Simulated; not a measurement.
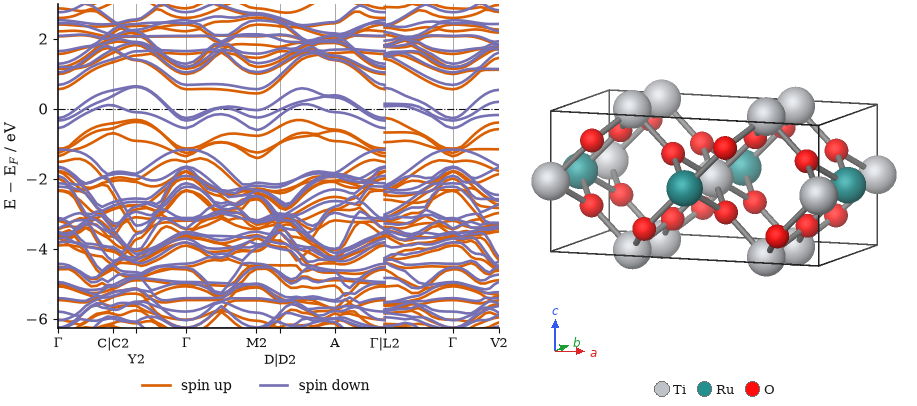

Band structure, beside the structure. Energies are counted from the Fermi level.

Input of the run:

```
crystal:
  lattice:
    - [4.6571315892, -2.9698822576, -0.0262381605]
    - [4.6571315892, 2.9698822576, -0.0262381605]
    - [-0.0265446369, 0.0, 4.655657013]
  atoms:
    - { symbol: Ti, position: [0.5, 0.0, 0.0] }
    - { symbol: Ti, position: [0.0, 0.5, 0.0] }
    - { symbol: Ti, position: [0.0, 0.0, 0.5] }
    - { symbol: Ru, position: [0.5, 0.5, 0.5], spin: 1.16 }
    - { symbol: O, position: [0.6556639144, 0.1467273215, 0.69862162] }
    - { symbol: O, position: [0.1467273215, 0.6556639144, 0.69862162] }
    - { symbol: O, position: [0.8532726785, 0.3443360856, 0.30137838] }
    - { symbol: O, position: [0.3443360856, 0.8532726785, 0.30137838] }
    - { symbol: O, position: [0.3491775439, 0.3491775439, 0.1968693252] }
    - { symbol: O, position: [0.8457957738, 0.8457957738, 0.1942557423] }
    - { symbol: O, position: [0.6508224561, 0.6508224561, 0.8031306748] }
    - { symbol: O, position: [0.1542042262, 0.1542042262, 0.8057442577] }
basis:
  ecutwfc: 420
kpoints:
  mp_grid: { grid: [8, 8, 8] }
  band_path:
    path:
      - [[0.0, 0.0, 0.0], [-0.35167718, 0.35167718, 0.0]]
      - [[-0.64832282, -0.35167718, 0.0], [-0.5, -0.5, 0.0], [0.0, 0.0, 0.0], [-0.5, -0.5, 0.5], [-0.65062862, -0.34937138, 0.5]]
      - [[-0.34937138, 0.34937138, 0.5], [0.0, 0.0, 0.5], [0.0, 0.0, 0.0]]
      - [[-0.5, 0.0, 0.5], [0.0, 0.0, 0.0], [-0.5, 0.0, 0.0]]
    npoints: 10
hamiltonian:
  xc: pbe
scf:
  occupations: { method: gaussian, width: 0.1 }
  n_extra_bands: 30
output:
  forces: true
  stress: true
  eigenvalues: true
  populations: true
  dos: { projected: true, de: 0.02, nscf_kmesh: { grid: [10, 10, 10] } }
  bader: false
  write_density: true
  write_potential: true
  elf: true
  volumetric_format: npy
magnetization:
  spin_polarized: true
checkpoint:
  read: start.run
  write: ck
  compress: false
  write_wavefunctions: false
  write_every: 100000
```

Command:
```bash
dft run input.yaml --threads 4 --pin off --max-ram 8192MiB --backend cpu --events-out ev --progress --plain --runs-dir out
```

**What kind of electronic state is this?**

A half-metal: spin-down bands cross the Fermi level, while the spin-up bands leave a gap of 0.70 eV along the path around it. The cell's moment is 2.0 μB, a whole number as a half-metal requires.

**Which levels at A lie nearest to the Fermi level?**

At A the nearest levels lie 0.10 eV below and 0.32 eV above the Fermi level.

The structure is an invented one, so it need not be a known or stable phase.

The calculation behind this (12 atoms in its input, 2 SCF iterations) needed 4.2 min (wall time) on 4 threads of AMD EPYC (Zen 3), with a peak memory of 2.5 GiB. The host was shared, and the program was a development build.
